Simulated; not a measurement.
# Na2Rh: what a guessed cell relaxes into

The task: take a trial cell of Na2Rh to zero force and stress.

Method: DFT PBE, scalar-relativistic, plane waves, PAW.

### 1 Starting point

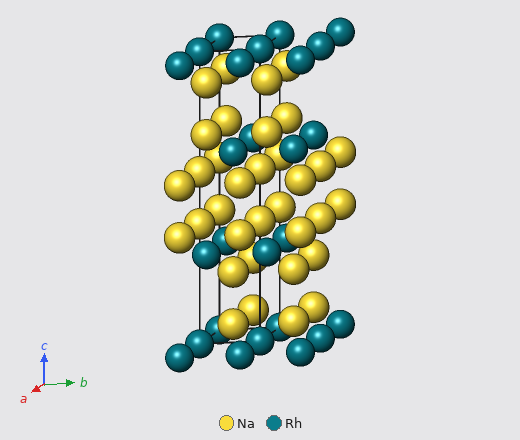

Start, viewed slightly off an axis; sodium yellow, rhodium blue. 2×2×1 cells are drawn. Atoms on the faces are drawn again on the opposite ones. The cell drawn here is the conventional one.

As a file:

```cif
data_structure
_symmetry_space_group_name_H-M 'P 1'
_symmetry_Int_Tables_number 1
_cell_length_a 5.7052
_cell_length_b 5.7052
_cell_length_c 5.7052
_cell_angle_alpha 33.641
_cell_angle_beta 33.641
_cell_angle_gamma 33.641
_cell_volume 50.77
loop_
_atom_site_label
_atom_site_type_symbol
_atom_site_fract_x
_atom_site_fract_y
_atom_site_fract_z
_atom_site_occupancy
Na1 Na 0.58913 0.58913 0.58913 1
Na2 Na 0.41087 0.41087 0.41087 1
Rh1 Rh 0.00000 0.00000 0.00000 1
```

The cell is invented: species swapped into a database cell of CoCl2 (R-3m, No. 166), with Rh on the Co sites and Na on the Cl sites. Lengths come from tabulated atomic sizes and are only a guess.

### 2 Probe: one point on a coarse mesh

Input file input.yaml:

```yaml
crystal:
  lattice:
    - [1.65093062, 0.95316524, 5.37733478]
    - [-1.65093062, 0.95316524, 5.37733478]
    - [0.0, -1.90633048, 5.37733478]
  atoms:
    - { symbol: Na, position: [0.58913332, 0.58913332, 0.58913332] }
    - { symbol: Na, position: [0.41086668, 0.41086668, 0.41086668] }
    - { symbol: Rh, position: [0.0, 0.0, 0.0] }
basis:
  ecutwfc: 420
kpoints:
  mp_grid: { grid: [6, 6, 6] }
hamiltonian:
  xc: pbe
scf:
  occupations: { method: gaussian, width: 0.1 }
  lower_state_search: "off"
output:
  forces: true
  stress: true
  eigenvalues: true
```

On the command line:

```sh
> dft run input.yaml --threads 1 --pin off --max-ram 2048MiB --backend cpu --events-out ev --progress --plain --runs-dir out
```

Standard output, cut to the lines that bear on the results:

```text
Warning: RAYON_NUM_THREADS=1 ignored (pool sized by the plan → 1); use --threads N
[...]
Pseudopotentials: kind: paw
Pseudopotential: Na, paw, valence charge 9, recommended cutoff 420 eV (normal), Na.paw
Pseudopotential: Rh, paw, valence charge 17, recommended cutoff 420 eV (normal), Rh.paw
Functional definition: PBE
[...]
Crystal: 3 atoms, lattice volume = 50.771 Å³
Basis set: ecut = 420 eV, 1019 PW (Γ), FFT grids on a1−a3, a2−a3, a3, exchange–correlation on 48×48×80 points (8 copies of the dense FFT grid, shifted against one another)
Bands: 22, of which v1, the nominal top of the filled ones, is band 18 counted from 1 (17 counted from 0)
Symmetry: 12 space group operations
[...]
SCF iter   7: F=-9370.896820 eV  HF=-9370.896820 eV  |F-HF|=3.42e-9  |Δ(HF+E_count)|=   5.66e-8  Δρ=5.72e-6  dr2=1.34e-8  ethr=2.86e-10  ⟨swp⟩=6.3  Hψ=2711  notcnv=0
[...]
SCF converged after 7 iterations
Free energy (F): -9370.896820 eV
[...]
E sigma→0 (E₀):  -9370.895238 eV
Entropy (-TS):   -0.003166 eV (-1.055 meV/atom)
Fermi energy:    9.094478 eV
[...]
--- Forces (eV/Å), atoms counted from 1 ---
  atom   1  Na     0.00000000    -0.00000000    -4.27051703
  atom   2  Na    -0.00000000     0.00000000     4.27051703
  atom   3  Rh    -0.00000000     0.00000000     0.00000000
[...]
--- Stress (GPa, compression-positive) ---
       33.502570       0.000000       0.000000
        0.000000      33.502570       0.000000
        0.000000       0.000000      38.116683
  P = ⅓ Tr σ = 35.0406 GPa (350.406 kbar)
--- Band table (eV; the first three rows and the last of 32) ---
[... band rows left out ...]
[...]
```

Run time: 1.5 s. Hardware: 1 thread of Arm Neoverse V2, shared host; peak memory 0.31 GiB.

The probe gives pressure 35.0 GPa, largest force 4.27 eV/Å, gap on this mesh none (metal). A guess like this is first relaxed loosely on the coarse mesh.

(Part 1 of 3 ends here.)
